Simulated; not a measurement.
# Charge state 0 of V_Si in SiO2 (P4_2/mnm), part 2 of 2

One charge state (0) of a vacancy in SiO2 (P4_2/mnm), run in a cell of 96 host atoms with 1 Si taken out.

Plane-wave PAW DFT, r2SCAN; relaxation and single points of a defect supercell.

So far: Set-up; Relaxation, r2SCAN.

### Step 3. Levels and charges at this geometry

Level of this step: plane-wave PAW DFT, r2SCAN; single point of a neutral defect supercell on the structure relaxed with r2SCAN; PAW set soft_1.

The relaxed structure is kept and the sampling changed to a 2×2×2 shifted mesh. This run also reports how far each state near the gap is spread, and the spin density at the nuclei.

The sampling is now a 2×2×2 shifted mesh.

The input, q0_M2.point/input.yaml:

```yaml
crystal:
  checkpoint: "../q0_M2.relax.run"
  host: checkpoint
basis:
  ecutwfc: 500
  xc_grid: 2
hamiltonian:
  xc: r2scan
  pseudopotentials: { kind: paw, paw: { folder: soft_1 } }
kpoints:
  mp_grid: { grid: [2, 2, 2], shift: [0.5, 0.5, 0.5] }
magnetization:
  spin_polarized: true
  initial_magnetization: 2
  spin_locking: { lock_magnetization: hard }
scf:
  occupations: { method: fermi_dirac, width: 0.01 }
  max_iter: 80
output:
  forces: true
  eigenvalues: true
  charged_corrections:
    epsilon: [3.41, 3.41, 3.58]
    static_epsilon: [11.6, 11.6, 9.01]
    defect_position: [0.5, 0.5, 0.5]
  eigenstates: { localisation: true }
  populations: true
  efg: {}
  band_densities: [{ bands: [v1, v1] }, { bands: [c1, c1] }]
  write_density: true
  write_potential: true
  volumetric_format: npy
  elf: true
checkpoint:
  read: "../q0_M2.relax.run"
  write: "../q0_M2.point.run"
  compress: false
  write_wavefunctions: false
  write_every: 100000
```

Started as:

```bash
$ dft run input.yaml --threads 4 --pin off --max-ram 15073MiB --backend cpu --events-out ev --progress --plain --runs-dir out
```

Numbers of over 12 decimals in the logs are rounded to 6 here.

Output:

```text
[...]
crystal.checkpoint: the structure is that of <dir>, a `relax` run, at its step 13: its result, under r2scan at a charge of 0 e; 95 atoms read, 0 with a starting moment; crystal.structure_sha256 for this input is
[...]
Crystal: 95 atoms, lattice volume = 747.688 Å³
Basis set: ecut = 500 eV, 18959 PW (Γ), exchange–correlation on 150×150×180 points (8 copies of the dense FFT grid, shifted against one another)
Bands: 350, of which v1, the nominal top of the filled ones, is band 254 counted from 1 (253 counted from 0)
Symmetry: 1 space group operations
[...]
k-points: 4 of 8 (time reversal used)
[...]
Stability of the state it starts from, as read at its close in the collinear treatment: not read, because the mixer in use, unlike msr1, does not test its closes by its own steps (another_mixer); its run was given moments
Starting moments: Σ|m| = 2 μB on 95 of 95 sites; this step starts from the density that it was given
[...]
SCF iter  19: F=-56294.960283 eV  HF=-56294.960283 eV  |F-HF|=9.04e-9  |Δ(HF+E_count)|=   6.02e-8  Δρ=2.33e-6 (↑1.61e-6 ↓2.33e-6)  dr2=5.24e-8  dr2_τ=5.32e-10  dr2_m=2.57e-9  M=2.000 μB ∫|m|=3.424 μB  ethr=1.97e-11  ⟨swp⟩=22.9  Hψ=26546  notcnv=0
SCF 1 converged in 19 iterations: F = -56294.960283 eV  dr2 = 5.24e-8
[...]
this state was not tested for a lower state beside it, because the mixer in use, unlike msr1, does not test its closes by its own steps (another_mixer; see scf.mixing.algorithm and scf.lower_state_search)
SCF converged after 19 iterations
Magnetization: 2.0000 μB (255.0000 up, 253.0000 down)
Absolute magnetization: 3.4408 μB (∫|ρ↑−ρ↓|, with the PAW one-centre terms)
[...]
Per-site moments (μB) at R_I (Å): [(-0.000177289, 0.722919), (4.6595798588229565e-5, 0.722428), (-7.635815349301068e-5, 0.723882), [... 92 left out ...]
Free energy (F): -56294.960283 eV
[...]
Internal energy: -56294.960029 eV  (E = F + TS)
E sigma→0 (E₀):  -56294.960156 eV
Entropy (-TS):   -0.000254 eV (-0.003 meV/atom)
Fermi energy:    9.445717 (↑ 9.414764, ↓ 9.462950) eV
[...]
--- Forces (eV/Å), atoms counted from 1 ---
  atom   1  Si     0.00283318    -0.00701295     0.03184392
  atom   2  Si    -0.03007438    -0.03190804     0.00630848
  [... 11 atoms left out ...]
  atom  14  Si     0.11272625    -0.00022899    -0.26823884
  [... 7 atoms left out ...]
  atom  22  O     -0.03058582     0.01655909     0.15887642
  [... 1 atom left out ...]
  atom  24  O     -0.09278807    -0.01384103     0.11270318
  [... 19 atoms left out ...]
  atom  44  O     -0.06239766    -0.00338314     0.05580255
  [... 23 atoms left out ...]
  atom  68  O      0.02306670    -0.09823605     0.04397348
  [... 5 atoms left out ...]
  atom  74  Si    -0.05255840     0.00778074     0.39570676
  [... 4 atoms left out ...]
  atom  79  O      0.08635354     0.09751220    -0.06252546
  [... 1 atom left out ...]
  atom  81  O      0.01621307     0.05301164    -0.15435414
  [... 1 atom left out ...]
  atom  83  O     -0.01949955    -0.03315820    -0.09825939
  [... 4 atoms left out ...]
  atom  88  O     -0.08371744     0.00409305     0.04342269
  [... 7 atoms left out ...]
  max |Σ_I F_I| component: 5.18e-3 eV/Å
--- PAW observables at the nuclei: V_zz in 10²¹ V/m², potentials from the cell's mean, atoms counted from 1 ---
  [... 26 lines on atoms farther from the defect left out ...]
  atom  14  Si V_zz =    +2.732425   η = 0.7488   by run symmetry: allowed
            electrostatic potential = -1359.886189 V   contact ρ = 12843.050637 e/Å³   contact ρ_s (e/Å³): all electrons -0.261547, valence -0.255097
  [... 14 lines on atoms farther from the defect left out ...]
  atom  22  O  V_zz =    +6.729898   η = 0.9631   by run symmetry: allowed
[...]
atom  24  O  V_zz =   -14.945087   η = 0.7206   by run symmetry: allowed
[...]
atom  44  O  V_zz =   -10.024655   η = 0.2199   by run symmetry: allowed
[...]
atom  68  O  V_zz =   -10.001170   η = 0.1379   by run symmetry: allowed
[...]
atom  74  Si V_zz =    +2.471019   η = 0.8629   by run symmetry: allowed
[...]
atom  79  O  V_zz =    -7.585295   η = 0.1799   by run symmetry: allowed
[...]
atom  81  O  V_zz =    -9.676926   η = 0.2484   by run symmetry: allowed
[...]
atom  83  O  V_zz =   -16.346647   η = 0.8076   by run symmetry: allowed
[...]
atom  88  O  V_zz =    +5.100651   η = 0.2717   by run symmetry: allowed
[...]
--- Band table (eV; the first three rows and the last of 8) ---
[...]
[... further k-points left out ...]
--- Löwdin populations: 95 sites ---
  site symbol       q [e]    m [muB]
     0     Si      2.3459    -0.0007
     1     Si      2.3436     0.0000
  [... 11 atoms left out ...]
    13     Si      2.3323    -0.0219
  [... 7 atoms left out ...]
    21      O      6.6446     0.2375
  [... 1 atom left out ...]
    23      O      6.4851     0.6364
  [... 19 atoms left out ...]
    43      O      6.7095    -0.0239
  [... 23 atoms left out ...]
    67      O      6.7122     0.0336
  [... 5 atoms left out ...]
    73     Si      2.3344    -0.0083
  [... 4 atoms left out ...]
    78      O      6.6080     0.3431
  [... 1 atom left out ...]
    80      O      6.6216    -0.2700
  [... 1 atom left out ...]
    82      O      6.4593     0.6790
  [... 4 atoms left out ...]
    87      O      6.6883    -0.0057
  [... 7 atoms left out ...]
  spilling = 0.011852 (of n_electrons = 508.000000)
--- Band densities, each state counted as filled ---
  window                                       electrons  max residual (eV)  cut levels
  bands: [v1, v1]                    1.000000 + 1.000000             3.4e-4           0
  bands: [c1, c1]                    1.000000 + 1.000000             4.1e-4           0
```

It took 6.9 min on 4 threads of Arm Neoverse V2, shared host; peak memory 6.7 GiB.

Reading the cycles: dr2 is the Hartree energy of the density residual (eV), the measure of convergence; HF is the Harris–Foulkes estimate of the energy, which meets the free energy F at convergence.

Under r2SCAN at a 2×2×2 shifted mesh the largest force component on this structure is 0.40 eV/Å, so it isn't at rest in these settings.

From eigenstates.tsv, first k-point; energies on the run's zero. The participation number counts the atoms that a state is spread over, of 95; bands count from 0.

```tsv
spin	band	energy (eV)	occupation	participation	largest share on	share
down	247	8.869	1.00	37.6	O81	0.08
down	248	8.971	1.00	20.3	O88	0.17
down	249	9.006	1.00	26.0	O79	0.10
down	250	9.093	1.00	15.8	O22	0.19
down	251	9.258	1.00	11.9	O22	0.26
down	252	9.310	1.00	19.2	O79	0.17
down	253	9.725	0.00	10.1	O79	0.22
down	254	9.811	0.00	4.4	O24	0.44
down	255	9.953	0.00	7.2	O83	0.34
down	256	16.688	0.00	85.8	Si27	0.02
down	257	17.894	0.00	69.8	Si38	0.03
up	249	8.817	1.00	40.8	O22	0.07
up	250	8.854	1.00	43.7	O81	0.05
up	251	8.942	1.00	19.7	O22	0.16
up	252	9.034	1.00	21.3	O81	0.15
up	253	9.146	1.00	14.2	O81	0.15
up	254	9.349	1.00	16.2	O81	0.21
up	255	9.717	0.00	18.0	O81	0.19
up	256	16.667	0.00	85.8	Si27	0.02
up	257	17.890	0.00	69.6	Si38	0.03
up	258	18.121	0.00	58.9	Si27	0.05
up	259	18.171	0.00	67.9	Si61	0.04
```

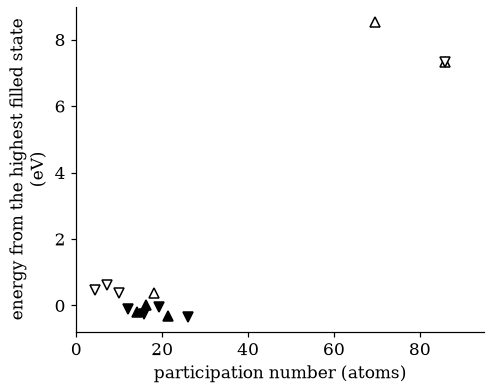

States next to the filling edge at the first k-point: energy against spread. Filled marks are occupied, open marks empty; triangles up and down are the spins.

Under r2SCAN at the first k-point of a 2×2×2 shifted mesh, the highest filled state is spin up, spread over 16 of 95 atoms, and the lowest empty one, 0.37 eV above it, is spin up, spread over 18 of 95 atoms.

Valence electrons by atom (Löwdin), nearest atoms first, with the excess over far atoms of the same element, which can also hold differences between inequivalent host sites (the log counts sites from 0):

```tsv
atom	distance from the centre (Å)	electrons	excess
O88	1.87	6.688	-0.042
O81	1.88	6.622	-0.108
O79	1.89	6.608	-0.122
O22	1.89	6.645	-0.085
O83	1.92	6.459	-0.271
O24	1.93	6.485	-0.245
Si74	2.61	2.334	-0.007
Si14	2.61	2.332	-0.009
```

The largest moments in the atoms' spheres: O83 0.54, O24 0.50, O79 0.27, O81 -0.20, O22 0.19, O65 0.13 μB.

Isotropic hyperfine couplings from the contact spin densities (Fermi contact term with core polarisation, no dipolar part), the largest:

```tsv
atom	isotope	distance from the centre (Å)	contact spin density (e/Å³)	A (MHz)
O83	17O	1.92	0.812	-36.5
O24	17O	1.93	0.806	-36.2
O22	17O	1.89	0.398	-17.9
Si14	29Si	2.61	-0.262	17.2
O79	17O	1.89	0.311	-14.0
Si52	29Si	3.27	-0.184	12.1
Si63	29Si	3.26	-0.182	12.0
O29	17O	4.14	0.251	-11.3
O65	17O	4.15	0.241	-10.8
O81	17O	1.88	-0.220	9.9
```

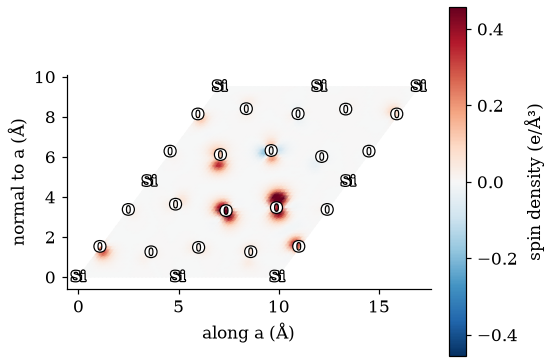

Spin density in the ac plane at fractional y = 0.500, through the centre, with atoms of O and Si within 0.45 Å of it.

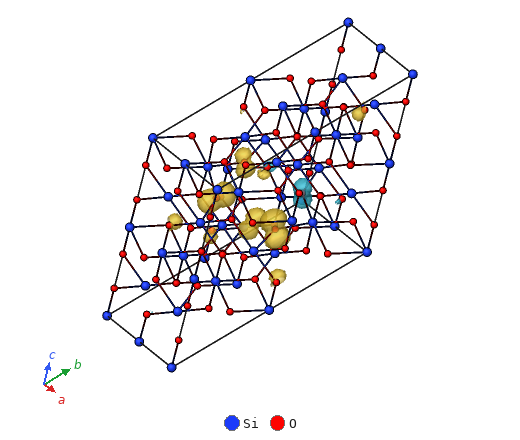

Surfaces of spin density = ±0.12 e/Å³, which hold about 50 % of the integral of its size. The two colours are the two signs.

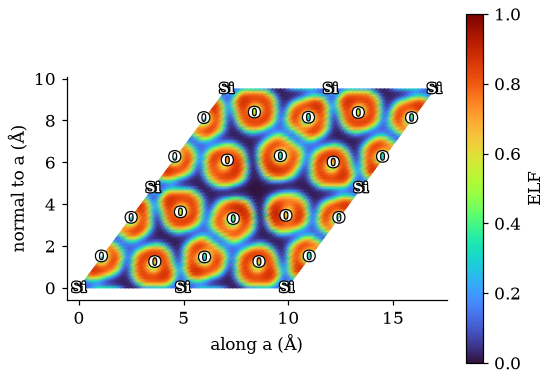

ELF in the ac plane at fractional y = 0.500, through the centre, with atoms of O and Si within 0.45 Å of it. It is the smooth field of the valence electrons, not physical close to the nuclei.

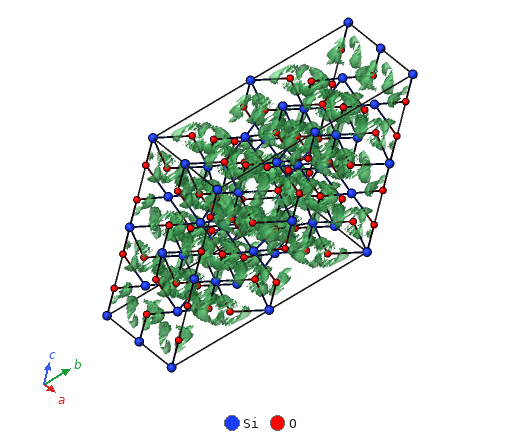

Surface of ELF = 0.82.

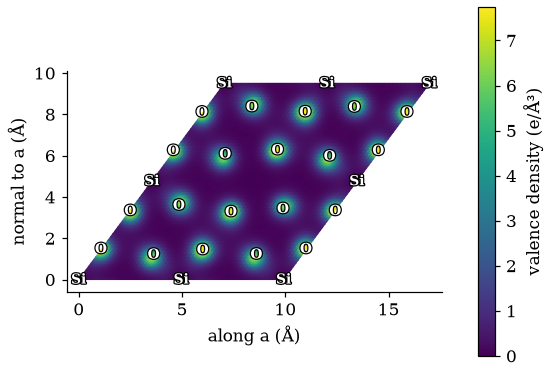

Valence density in the ac plane at fractional y = 0.500, through the centre, with atoms of O and Si within 0.45 Å of it. It is the smooth field of the valence electrons, not physical close to the nuclei.

### Step 4. What came out

| Property | Result |
| --- | --- |
| charge | 0 |
| total moment | 2.00 μB, locked in the input |
| energy gained in the first finished relaxation of this state as set up | 3.64 eV, from the randomly displaced start |
| largest displacement from the ideal sites | 0.18 Å |
| atoms nearest to the centre | O 1.87, O 1.88, O 1.89, O 1.89, O 1.92, O 1.93 Å |
| highest filled state at the first k-point | spin up, spread over 16 of 95 atoms |
| lowest empty state at the first k-point | 0.37 eV above it, spin up, spread over 18 of 95 atoms |
| largest moment in an atom's sphere | 0.54 μB on O83; 1 other comes within a tenth of that |

What this shows: At charge 0 the cell relaxes by 3.64 eV from its start (a figure that depends in part on that start) in its first finished relaxation; after the last one (r2SCAN) atoms stand up to 0.18 Å from the ideal sites; at the first k-point the highest filled state is spread over 16 of 95 atoms and the lowest empty one lies 0.37 eV above it. The energy fell by 3.642 eV from the randomly displaced start; against the sites as typed, O24 ends farthest off, by 0.18 Å, once the mean shift is taken out. Keep in mind: r2SCAN makes the gap too small and tends to spread out bound carriers; force components of up to 0.40 eV/Å remain in a run at the final settings.

[Logs are printed without paths, hosts, clocks, repeated set-up lines and the standing remarks that a program may print on its own settings, such as how far it seeks lower states.]

[Hosts, paths, dates, database ids (printed as entryN), source tags and the programs' standing remarks are cut or masked in the printed files.]

[A defect's name tells the site on which it was built; relaxed atoms can leave that site.]

[For some hosts the program warned that the k-mesh of the response run may be too coarse for force constants and the static dielectric constant; such warnings are not shown here.]
